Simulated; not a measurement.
**Photoemission of the MXene Cr3C2 with F ends**

Wanted: the XPS lines and the band structure of the MXene Cr3C2 with F ends.

Calculated with an electronic-structure code; DFT, LDA, plane-wave PAW, default files, scalar-relativistic.

### 1. The structure

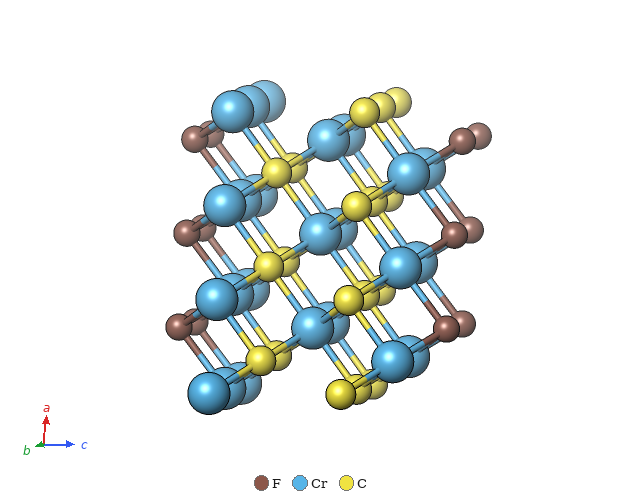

The cell as given, from the side, with the c axis across the page (fluorine brown, chromium blue, carbon yellow). 3×2×1 cells are drawn. Some periodic images of atoms are drawn too.

The cell holds 7 atoms: 2 F, 3 Cr and 2 C. Its edges and angles: a = 2.850 Å, b = 2.850 Å, c = 22.300 Å, α = 90.0°, β = 90.0°, γ = 120.0°. It derives from Cr3C2. How the cell was made: MXene sheet; termination: F; lattice typed at the start. Regions: L1, 1 atom (1 F); L2, 1 atom (1 Cr); L3, 1 atom (1 C); in, 2 atoms (1 Cr and 1 C); rest, 2 atoms (1 Cr and 1 F). Vacuum lies along c.

### 2. Relaxation

The cut or typed positions aren't at rest, and spectra shift with geometry, so the relaxation comes first.

The input, input.yaml:

```yaml
crystal:
  lattice:
    - [2.85, 0.0, 0.0]
    - [-1.425, 2.4681724008, 0.0]
    - [0.0, 0.0, 22.3]
  atoms:
    - { symbol: F, position: [0.666666667, 0.333333333, 0.66367713] }
    - { symbol: Cr, position: [0.333333333, 0.666666667, 0.607623318], spin: 3.0 }
    - { symbol: C, position: [0.0, 0.0, 0.553811659] }
    - { symbol: Cr, position: [0.666666667, 0.333333333, 0.5], spin: 3.0 }
    - { symbol: C, position: [0.333333333, 0.666666667, 0.446188341] }
    - { symbol: Cr, position: [0.0, 0.0, 0.392376682], spin: 3.0 }
    - { symbol: F, position: [0.666666667, 0.333333333, 0.33632287] }
magnetization:
  spin_polarized: true
kpoints:
  mp_grid: { grid: [12, 12, 1] }
scf:
  occupations: { method: fermi_dirac, width: 0.05 }
  n_extra_bands: 8
hamiltonian:
  xc: lda
  pseudopotentials: { kind: paw }
output:
  forces: true
  write_potential: true
  volumetric_format: []
relax:
  f_tol: 0.03
  max_steps: 45
  cell: { fix: [c, alpha, beta] }
```

Started as:

```console
> dft run input.yaml --threads 8 --pin off --max-ram 12288MiB --backend cpu --events-out ev --progress --plain --runs-dir out
```

Numbers of over 12 decimals in the logs are rounded to 6 here.

The program printed:

```text
Warning: the band count 40 (scf.n_extra_bands) hosts the net moment |M| = 9.0000 μB (N_el = 64) but caps the reachable moment at 2·n_bands − N_el = 16.0000 μB, below the 44 bands that the automatic rule leaves for it — a moment growing past the seed, or the majority channel's smearing tail, pins there with fewer empty majority states than that count leaves; raise or omit scf.n_extra_bands unless the cap is intended
scf.n_extra_bands = 8 over 32 filled bands (N_el = 64.0): the run solves 40 bands
Engine: dft, aarch64-unknown-linux-gnu
Pseudopotentials: kind: paw
Pseudopotential: F, paw, valence charge 7, recommended cutoff 420 eV (normal), F.paw
Pseudopotential: Cr, paw, valence charge 14, recommended cutoff 420 eV (normal), Cr.paw
Pseudopotential: C, paw, valence charge 4, recommended cutoff 420 eV (normal), C.paw
Functional definition: SPW92
  exchange = slater_x
  correlation = pw_c
Crystal: 7 atoms, lattice volume = 156.865 Å³
Basis set: ecut = 420 eV, 3099 PW (Γ)
Bands: 40, of which v1, the nominal top of the filled ones, is band 32 counted from 1 (31 counted from 0)
Symmetry: 12 space group operations
Space group: P-3m1 (ITA 164), of the structure as read, at distance tolerance 5.4e-5 Å
Magnetic group: BNS 164.85 (UNI 1315), of the structure as read, at distance tolerance 5.4e-5 Å
k-points: 19 of 144
Non-local potential: F, projectors of the file, l = 0: 2, l = 1: 2, l = 2: 1
Non-local potential: Cr, projectors of the file, l = 0: 3, l = 1: 2, l = 2: 3, l = 3: 1
Non-local potential: C, projectors of the file, l = 0: 2, l = 1: 2, l = 2: 1
PAW form: soft (Blöchl's): semilocal exchange-correlation on the pseudo side does not see the compensation charge
PAW frozen core: F, regenerated for the run's functional, and the local potential with it (the file was generated under x = pbe(κ = 0.804, μ = 0.219515), c = pbe(β = 0.066725))
PAW frozen core: Cr, regenerated for the run's functional, and the local potential with it (the file was generated under x = pbe(κ = 0.804, μ = 0.219515), c = pbe(β = 0.066725))
PAW frozen core: C, regenerated for the run's functional, and the local potential with it (the file was generated under x = pbe(κ = 0.804, μ = 0.219515), c = pbe(β = 0.066725))
PAW one-centre angular grid: F, 110 points (default); XC on 64 Gauss nodes
PAW one-centre angular grid: Cr, 590 points (default); XC on 64 Gauss nodes
PAW one-centre angular grid: C, 110 points (default); XC on 64 Gauss nodes
Initial density: superposition of atomic densities (neutral atoms: chi_scale 0, normalization atom)
Starting moments: Σ|m| = 9 μB on 3 of 7 sites
Initial wavefunctions: pseudopotential atomic-orbital guess
Functional: x = slater, c = lda
SCF iter   1: F=—  HF=-12053.225063 eV  |F-HF|=—  |Δ(HF+E_count)|=         —  Δρ=1.09e-1 (↑1.09e-1 ↓7.13e-2)  dr2=6.15e1  dr2_m=1.36e0  M=6.255 μB ∫|m|=6.415 μB  β_m=0.30  ethr=3.10e-3  ⟨swp⟩=9.2  Hψ=7812  notcnv=0
Mixer restart at iter 1: flushing history
preconditioner: auto → LDOS  [metal: Δε(μ)=0.013 eV  Ē_g=10.433 eV  σ=0.050 eV  W_gap=0.06  n_scr=16 (ndim 8)  ℏωp=18.8 eV  f_vac=0.571  D(μ)=6.12/eV (n_scr^D=48)]
spin=Collinear: LDOS preconditioning applied to the charge; magnetization (m = ρ↑ − ρ↓) channel mixes plain (no charge-response kernel on spin).
SCF iter   2: F=—  HF=-12044.765497 eV  |F-HF|=—  |Δ(HF+E_count)|=    8.46e0  Δρ=5.39e-2 (↑5.39e-2 ↓4.27e-2)  dr2=1.72e1  dr2_m=3.70e-1  M=6.372 μB ∫|m|=6.701 μB  β_m=0.46  ethr=3.10e-3  ⟨swp⟩=3.2  Hψ=3755  notcnv=0  defer=30
SCF iter   3: F=—  HF=-12042.047435 eV  |F-HF|=—  |Δ(HF+E_count)|=    2.72e0  Δρ=1.25e-2 (↑1.25e-2 ↓9.96e-3)  dr2=4.79e-1  dr2_m=1.14e-1  M=6.292 μB ∫|m|=6.810 μB  β_m=0.65  ethr=3.10e-3  ⟨swp⟩=4.0  Hψ=4300  notcnv=0  defer=32
SCF iter   4: F=—  HF=-12042.114479 eV  |F-HF|=—  |Δ(HF+E_count)|=   6.70e-2  Δρ=9.96e-3 (↑9.96e-3 ↓5.89e-3)  dr2=2.35e-1  dr2_m=4.52e-2  M=6.060 μB ∫|m|=6.584 μB  β_m=0.82  ethr=7.49e-4  ⟨swp⟩=3.3  Hψ=3289  notcnv=0  defer=30
SCF iter   5: F=—  HF=-12042.261657 eV  |F-HF|=—  |Δ(HF+E_count)|=         —  Δρ=1.50e-2 (↑1.50e-2 ↓1.13e-2)  dr2=1.68e-1  dr2_m=2.07e-1  M=5.951 μB ∫|m|=6.516 μB  β_m=0.82  ethr=3.66e-4  ⟨swp⟩=3.4  Hψ=3417  notcnv=0  defer=30
SCF iter   6: F=—  HF=-12042.204807 eV  |F-HF|=—  |Δ(HF+E_count)|=         —  Δρ=7.19e-3 (↑7.19e-3 ↓5.26e-3)  dr2=2.11e-1  dr2_m=5.69e-3  M=5.895 μB ∫|m|=6.447 μB  β_m=0.82  ethr=2.63e-4  ⟨swp⟩=2.7  Hψ=2780  notcnv=0  defer=29
SCF iter   7: F=—  HF=-12042.194292 eV  |F-HF|=—  |Δ(HF+E_count)|=   1.05e-2  Δρ=4.95e-3 (↑4.95e-3 ↓3.01e-3)  dr2=2.76e-2  dr2_m=1.53e-2  M=5.738 μB ∫|m|=6.236 μB  β_m=0.68  ethr=2.63e-4  ⟨swp⟩=3.1  Hψ=3303  notcnv=0  defer=29
SCF iter   8: F=—  HF=-12042.182684 eV  |F-HF|=—  |Δ(HF+E_count)|=   1.16e-2  Δρ=1.73e-3 (↑1.73e-3 ↓1.73e-3)  dr2=3.46e-3  dr2_m=3.59e-3  M=5.783 μB ∫|m|=6.280 μB  β_m=0.84  ethr=4.31e-5  ⟨swp⟩=3.3  Hψ=3861  notcnv=0  defer=28
SCF iter   9: F=—  HF=-12042.183347 eV  |F-HF|=—  |Δ(HF+E_count)|=   6.63e-4  Δρ=1.06e-3 (↑1.04e-3 ↓1.06e-3)  dr2=4.32e-3  dr2_m=6.45e-4  M=5.779 μB ∫|m|=6.270 μB  β_m=0.72  ethr=5.41e-6  ⟨swp⟩=2.4  Hψ=3056  notcnv=0  defer=28
SCF iter  10: F=—  HF=-12042.184161 eV  |F-HF|=—  |Δ(HF+E_count)|=   8.14e-4  Δρ=3.07e-4 (↑2.68e-4 ↓3.07e-4)  dr2=2.87e-4  dr2_m=7.21e-5  M=5.768 μB ∫|m|=6.249 μB  β_m=0.82  ethr=5.41e-6  ⟨swp⟩=2.3  Hψ=2303  notcnv=0  defer=28
SCF iter  11: F=—  HF=-12042.184219 eV  |F-HF|=—  |Δ(HF+E_count)|=   5.83e-5  Δρ=1.58e-4 (↑1.38e-4 ↓1.58e-4)  dr2=7.08e-5  dr2_m=1.88e-5  M=5.767 μB ∫|m|=6.245 μB  β_m=0.91  ethr=4.49e-7  ⟨swp⟩=2.6  Hψ=2519  notcnv=0  defer=28
SCF iter  12: F=—  HF=-12042.184237 eV  |F-HF|=—  |Δ(HF+E_count)|=   1.85e-5  Δρ=6.34e-5 (↑6.34e-5 ↓3.55e-5)  dr2=5.29e-6  dr2_m=2.59e-6  M=5.765 μB ∫|m|=6.241 μB  β_m=0.90  ethr=1.11e-7  ⟨swp⟩=2.3  Hψ=2679  notcnv=0  defer=28
SCF iter  13: F=—  HF=-12042.184237 eV  |F-HF|=—  |Δ(HF+E_count)|=   4.56e-7  Δρ=1.29e-5 (↑1.29e-5 ↓6.04e-6)  dr2=2.23e-7  dr2_m=8.13e-8  M=5.765 μB ∫|m|=6.241 μB  β_m=0.86  ethr=8.27e-9  ⟨swp⟩=3.1  Hψ=2902  notcnv=0  defer=28
SCF iter  14: F=—  HF=-12042.184237 eV  |F-HF|=—  |Δ(HF+E_count)|=   6.31e-8  Δρ=3.58e-6 (↑3.58e-6 ↓2.02e-6)  dr2=4.90e-8  dr2_m=2.56e-9  M=5.766 μB ∫|m|=6.241 μB  β_m=0.81  ethr=3.48e-10  ⟨swp⟩=2.6  Hψ=2936  notcnv=0  defer=28
iter 15 did not close the SCF: its close was put off for the exchange–correlation potential of the local minority spin (scf_convergence_deferred on its scf_iter line)
[...]
relax step   7: F+E_penalty+E_count = -12042.89545184 eV  Δ(F+E_penalty+E_count) = -2.443e-2 eV  max|allowed force component| = 7.672e-3 eV/Å  Δτ_max = 0.0000 Å  P = +0.190 GPa  Ω = 165.036 Å³  fix = [c, alpha, beta]  reactions: c -0.008 GPa  stress off target by 2.88e-1 GPa on what of the cell is left free  SCF on the basis re-selected at this cell (its energy is not comparable with the rows above)  (10 SCF iters)
[...]
relax step   8: F+E_penalty+E_count = -12042.89488580 eV  Δ(F+E_penalty+E_count) = +5.660e-4 eV  max|allowed force component| = 2.901e-3 eV/Å  Δτ_max = 0.0053 Å  P = +0.008 GPa  Ω = 165.556 Å³  energy of the carried Pulay correction = -1.059e-3 eV  fix = [c, alpha, beta]  reactions: c -0.002 GPa  (8 SCF iters, dr2 threshold 2.08e-7 eV, accepted)
iter 1 solved again at ethr=9.56e-8 eV; its pass at ethr=3.10e-3 eV (dr2=6.12e-5 eV) is discarded
SCF iter   1: F=—  HF=-12042.895333 eV  |F-HF|=—  |Δ(HF+E_count)|=         —  Δρ=4.89e-5 (↑4.89e-5 ↓3.24e-5)  dr2=4.03e-7  dr2_m=1.71e-7  M=4.725 μB ∫|m|=5.115 μB  β_m=0.65  ethr=9.56e-8  ⟨swp⟩=4.9  Hψ=13720  notcnv=0
preconditioner: auto → LDOS  [metal: Δε(μ)=0.028 eV  Ē_g=8.786 eV  σ=0.050 eV  W_gap=0.14  n_scr=12 (ndim 8)  ℏωp=18.3 eV  f_vac=0.612  D(μ)=2.81/eV (n_scr^D=12)]
spin=Collinear: LDOS preconditioning applied to the charge; magnetization (m = ρ↑ − ρ↓) channel mixes plain (no charge-response kernel on spin).
SCF iter   2: F=—  HF=-12042.895847 eV  |F-HF|=—  |Δ(HF+E_count)|=   5.13e-4  Δρ=1.71e-5 (↑1.71e-5 ↓1.13e-5)  dr2=7.52e-8  dr2_m=2.11e-8  M=4.725 μB ∫|m|=5.115 μB  β_m=0.57  ethr=6.29e-10  ⟨swp⟩=3.2  Hψ=3317  notcnv=0
SCF iter   3: F=—  HF=-12042.895985 eV  |F-HF|=—  |Δ(HF+E_count)|=   1.39e-4  Δρ=4.47e-6 (↑4.47e-6 ↓2.96e-6)  dr2=5.57e-9  dr2_m=1.90e-9  M=4.725 μB ∫|m|=5.115 μB  β_m=0.57  ethr=1.17e-10  ⟨swp⟩=3.2  Hψ=2797  notcnv=0
SCF iter   4: F=—  HF=-12042.896011 eV  |F-HF|=—  |Δ(HF+E_count)|=   2.62e-5  Δρ=4.71e-7 (↑4.71e-7 ↓3.93e-7)  dr2=2.35e-10  dr2_m=8.88e-11  M=4.725 μB ∫|m|=5.115 μB  β_m=0.67  ethr=8.70e-12  ⟨swp⟩=3.3  Hψ=2964  notcnv=0
SCF iter   5: F=—  HF=-12042.896012 eV  |F-HF|=—  |Δ(HF+E_count)|=   7.14e-7  Δρ=1.51e-7 (↑8.04e-8 ↓1.51e-7)  dr2=2.46e-11  dr2_m=1.24e-11  M=4.725 μB ∫|m|=5.115 μB  β_m=0.76  ethr=1.00e-12  ⟨swp⟩=2.4  Hψ=2501  notcnv=0
SCF iter   6: F=-12042.896012 eV  HF=-12042.896012 eV  |F-HF|=2.18e-11  |Δ(HF+E_count)|=   2.99e-9  Δρ=1.24e-7 (↑1.24e-7 ↓4.89e-8)  dr2=5.48e-11  dr2_m=3.73e-12  M=4.725 μB ∫|m|=5.115 μB  ethr=1.00e-12  ⟨swp⟩=7.7  Hψ=8372  notcnv=0
SCF 9 converged in 6 iterations: F = -12042.896012 eV  dr2 = 5.48e-11
relax step   9: F+E_penalty+E_count = -12042.89601205 eV  Δ(F+E_penalty+E_count) = -1.126e-3 eV  max|allowed force component| = 3.140e-3 eV/Å  Δτ_max = 0.0000 Å  P = +0.012 GPa  Ω = 165.556 Å³  fix = [c, alpha, beta]  reactions: c -0.003 GPa  stress off target by 1.94e-2 GPa on what of the cell is left free  SCF on the basis re-selected at this cell (its energy is not comparable with the rows above)  (6 SCF iters)
basis re-selected at this cell: Δ(F+E_penalty+E_count) = -1.126e-3 eV, ΔP = +0.004 GPa vs the last step (what re-selecting the basis moved, of the pressure what is left beyond the Pulay correction that the steps carried, after the strain that the cell walked since its last selection, with what the two solves' SCF thresholds leave and, on support functions, any second-order correction that the steps lacked; it is no m [...]
WARN: The output density's exchange-correlation potential varies sharply where the density is thin. Do not read a vacuum level from v_tot or v_xc, or from such a field of the output density. On a cell that repeats whose density bears no net charge and no dipole along the vacuum's axis use v_es (v_loc + v_h of the components); under efield.dipole_correction with no amplitude use v_es + v_field, which holds any externa [...]
an SCF from ferrimagnetic starting moments (0.00, 3.00, 0.00, -3.00, 0.00, 3.00, 0.00 Bohr magnetons, atom by atom) was not made, so that it is not known whether that order lies lower: the deck asks for what bars it, or types moments that do (magnetization.spin_polarized, in the input reference, names some of the keys), or the run goes by scf.lower_state_search: light, the default, which as a rule tries one only behi [...]
SCF converged after 6 iterations
Magnetization: 4.7250 μB (34.3625 up, 29.6375 down)
Absolute magnetization: 5.1330 μB (∫|ρ↑−ρ↓|, with the PAW one-centre terms)
Spin contamination: 0.1493 ħ² per cell (⟨S²⟩ above its minimum at these occupations)
Per-site moments (μB) at R_I (Å): [(0.070676, 0.862033), (1.790831, 0.794745), (-0.073017, 0.794745), (0.348595, 0.843778), (-0.073017, 0.794745), (1.790831, 0.794745), (0.070676, 0.862033)]
Free energy (F): -12042.896012 eV
Harris-Foulkes:  -12042.896012 eV  (|F-HF|=2.18e-11)
Internal energy: -12042.871104 eV  (E = F + TS)
E sigma→0 (E₀):  -12042.883558 eV
Entropy (-TS):   -0.024908 eV (-3.558 meV/atom)
Fermi energy:    1.593107 eV
--- Per-component energies (eV) ---
  E_band       = -1383.586273
  E_kinetic    = 1625.405986
  E_local      = -87641.842045  (includes V_loc(G=0)·N_el)
  E_nonlocal   = 462.092186
  E_hartree    = 42949.218334
  E_xc         = -669.597540
  E_vxc        = -857.098933  (∫ρ·V_xc dr)
  E_paw        = -3982.803310  (= ΣΔE_a)
  E_vpaw       = -870.585072  (= ΣTr[D̂ρ^β])
  E_aug_tail   = 0.004771  (compensation charges beyond the density's cutoff)
  E_ewald      = 35213.202972
  E_core_change = 1.447543  (= ΣΔE_core)
  E_smearing   = -0.024908  (= −TS)
  E_closure    = 0.000000  (closes the sum)
  Σ components = -12042.896012   (vs F -12042.896012, Δ=0.00e0)
--- Forces (eV/Å), atoms counted from 1 ---
  atom   1  F     -0.00000000     0.00000000    -0.00251622
  atom   2  Cr     0.00000000    -0.00000000     0.00284932
  atom   3  C      0.00000000     0.00000000     0.00313995
  atom   4  Cr    -0.00000000    -0.00000000     0.00000000
  atom   5  C      0.00000000    -0.00000000    -0.00313995
  atom   6  Cr    -0.00000000     0.00000000    -0.00284932
  atom   7  F      0.00000000    -0.00000000     0.00251622
  max |Σ_I F_I| component: 4.63e-18 eV/Å
--- Stress (GPa, compression-positive) ---
        0.019362       0.000000      -0.000000
        0.000000       0.019362       0.000000
       -0.000000       0.000000      -0.003259
  P = ⅓ Tr σ = 0.0118 GPa (0.118 kbar)
--- Band table (eV; the first three rows and the last of 38) ---
  k-point 0 ↑: bands = [... 28 lower, -0.6145, -0.6145, 0.2123, 0.4467, 0.4467, 1.0745, 1.0745, 1.7158, ... 4 higher]
  k-point 1 ↑: bands = [... 28 lower, -0.6196, -0.4123, 0.2775, 0.5311, 0.5402, 1.0438, 1.1083, 1.7120, ... 4 higher]
  k-point 2 ↑: bands = [... 28 lower, -0.8999, -0.0600, 0.5085, 0.6742, 0.7464, 1.0317, 1.2121, 1.7885, ... 4 higher]
  k-point 18 ↓: bands = [... 28 lower, 1.4301, 1.7292, 1.7292, 2.8408, 2.8625, 2.8625, 3.2209, 3.6954, ... 4 higher]
--- Relaxed structure (7 steps of the walk, 7 accepted, 2 SCFs on fresh bases) ---
  F+E_penalty+E_count = -12042.89601205 eV   max|allowed force component| = 3.140e-3 eV/Å   (the final SCF, on the basis selected at the relaxed cell)
  cell:  # Å, volume = 165.5564 Å³
    - [2.927894, 0.0, 0]
    - [-1.463947, 2.535630, 0]
    - [0, 0, 22.3]
  atoms:
    - { symbol: F, position: [0.666667, 0.333333, 0.648200] }
    - { symbol: Cr, position: [0.333333, 0.666667, 0.593102] }
    - { symbol: C, position: [1.2084060123489922e-17, -2.907726968487035e-17, 0.551650] }
    - { symbol: Cr, position: [0.666667, 0.333333, 0.5] }
    - { symbol: C, position: [0.333333, 0.666667, 0.448350] }
    - { symbol: Cr, position: [1.2084060123489907e-17, -2.907726968487034e-17, 0.406898] }
    - { symbol: F, position: [0.666667, 0.333333, 0.351800] }
```

The job ended after 52 s (8 threads of Arm Neoverse N1, shared host; peak memory 0.8 GiB).

Step by step:

| step | energy less that of the first step (eV) | largest force component (eV/Å) | pressure (GPa) | volume (Å³) |
| --- | --- | --- | --- | --- |
| 1 | 0.0000 | 1.9559 | -3.84 | 156.86 |
| 2 | -0.4237 | 1.5381 | -2.08 | 161.47 |
| 3 | -0.6687 | 0.3563 | 1.71 | 163.84 |
| 4 | -0.6795 | 0.2027 | -0.83 | 166.11 |
| 5 | -0.6871 | 0.0418 | -0.01 | 164.79 |
| 6 | -0.6868 | 0.0090 | -0.06 | 165.04 |
| 7* | -0.7112 | 0.0077 | 0.19 | 165.04 |
| 8 | -0.7106 | 0.0029 | 0.01 | 165.56 |
| 9* | -0.7118 | 0.0031 | 0.01 | 165.56 |

Relaxation steps marked * repeat the geometry before them on a plane-wave basis chosen anew for their cell, so energy and pressure can jump there.

Forces are held to the 12 operations that the run works with; a distortion that breaks them can't arise in this run.

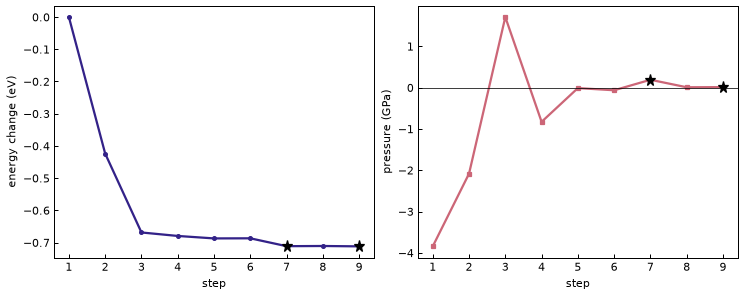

Energy and pressure along the relaxation. Stars mark steps on a basis chosen anew.

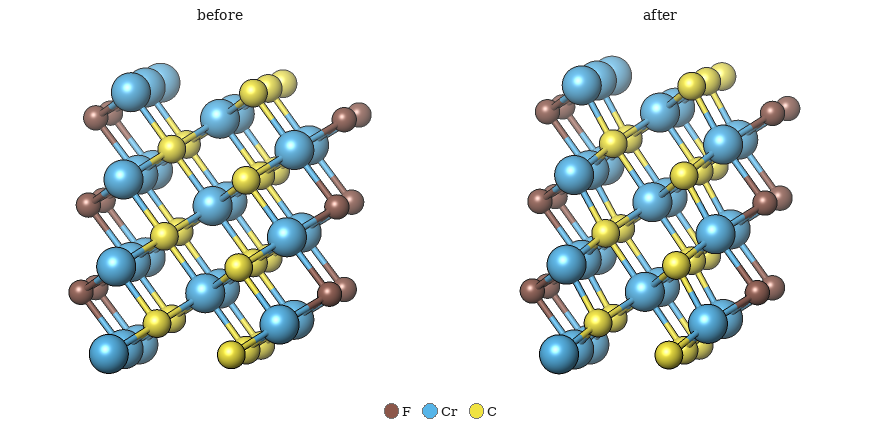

Before and after, at one scale.

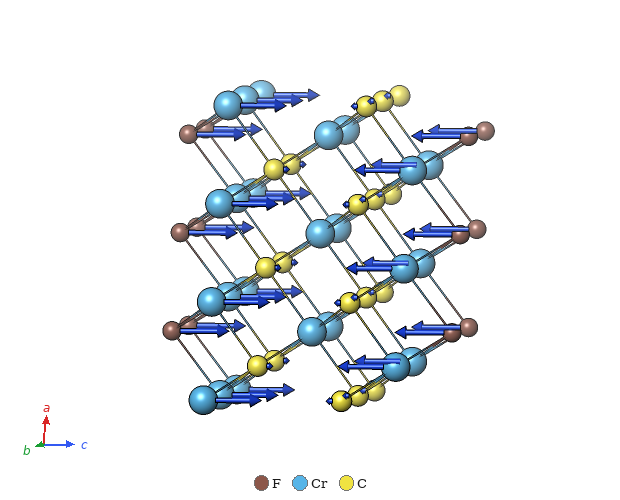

Displacements in the relaxation, exaggerated, measured against the changing cell; the longest in the cell stands for 0.35 Å. 3×2×1 cells are drawn. Some periodic images of atoms are drawn too.

| cell as run | before | after | change |
| --- | --- | --- | --- |
| a (Å) | 2.850 | 2.928 | +2.7 % |
| b (Å) | 2.850 | 2.928 | +2.7 % |

The atoms that moved most (Å, along periodic axes as changes of fractional coordinates times the final cell, across vacuum about the mean position):

| atom | dx | dy | dz | length |
| --- | --- | --- | --- | --- |
| F1 | 0.000 | 0.000 | -0.345 | 0.345 |
| F7 | 0.000 | 0.000 | 0.345 | 0.345 |
| Cr6 | 0.000 | 0.000 | 0.324 | 0.324 |
| Cr2 | 0.000 | 0.000 | -0.324 | 0.324 |
| C3 | 0.000 | 0.000 | -0.048 | 0.048 |
| C5 | 0.000 | 0.000 | 0.048 | 0.048 |

This step gave:

```yaml
free_energy: -12042.8960 eV
energy_at_zero_smearing: -12042.8836 eV
smearing_term_ts: 0.02491 eV
fermi_energy: 1.593 eV
magnetization: 4.725 μB
absolute_magnetization: 5.133 μB
site_moments: 0.07068, 1.791, -0.07302, 0.3486, -0.07302, 1.791, 0.07068 μB
symmetry_operations: 12
pressure: 0.01182 GPa
work_function_upper_face: 6.279 eV
work_function_lower_face: 6.279 eV
```

The relaxation ends with a largest force component of 0.0031 eV/Å.

[end of part 1 of 3]

[Logs are printed without paths, hosts, clocks, repeated set-up lines and the standing remarks that a program may print on its own settings, such as how far it seeks lower states.]

[Hosts, paths, dates, database ids (printed as entryN), source tags and the programs' standing remarks are cut or masked in the printed files.]

[Maps of the electrostatic potential energy from the program leave out the sawtooth potential of an applied field or a dipole correction, so their vacuum need not be flat; work functions include it.]
